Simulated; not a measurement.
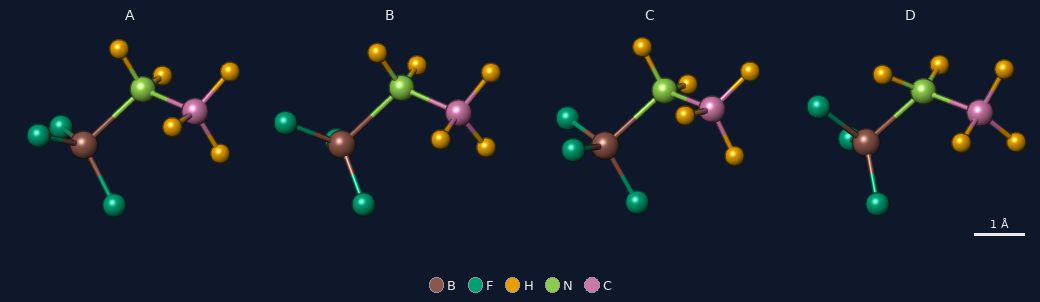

4 geometries from one relaxation of CH$_{5}$BF$_{3}$N (started from a transition state, displaced along its imaginary mode), in shuffled order. The picture is a ball-and-stick view, seen at a tilt.

The calculation used RKS PBE0-D4/def2-TZVP. Set-up: force threshold 0.005 eV/Å; at most 200 steps.

**Put them in the order of the run, from the start to the converged end.**

D, B, A, C. They are steps 0, 4, 10, 19, at +0.988 eV, +0.099 eV, +0.036 eV relative to the last. An F atom moves most after the best rigid fit: 1.02 Å. By element the largest moves are F 1.02 Å, H 0.77 Å, C 0.22 Å, N 0.10 Å, B 0.08 Å. Among the contacts that change: B–F 1.462 → 1.371 Å, B–N 1.601 → 1.658 Å, B–F 1.360 → 1.371 Å, H–N 1.025 → 1.017 Å. Among the angles between lasting bonds that change: B–N–H 74.4° → 106.9°, F–B–N 91.5° → 105.0°, H–N–H 116.9° → 106.8°. Among other motions, groups turn about B–N by about 60°. The energy falls by 0.988 eV in 17 accepted moves (19 points after the start). The largest force component goes from 2.6 to 0.002 eV/Å. The line search rejected the trial steps at points 11, 17 of the run, counted from 0.

The PBE0-D4/def2-TZVP run behind this (11 atoms in its input) took 35 s (wall time) on 8 threads of Arm Neoverse V2. Command: `dft run in.yaml --threads 8 --pin off --events-out ev --progress --plain --max-ram 19148MiB`. The host was shared, and the program was a development build.
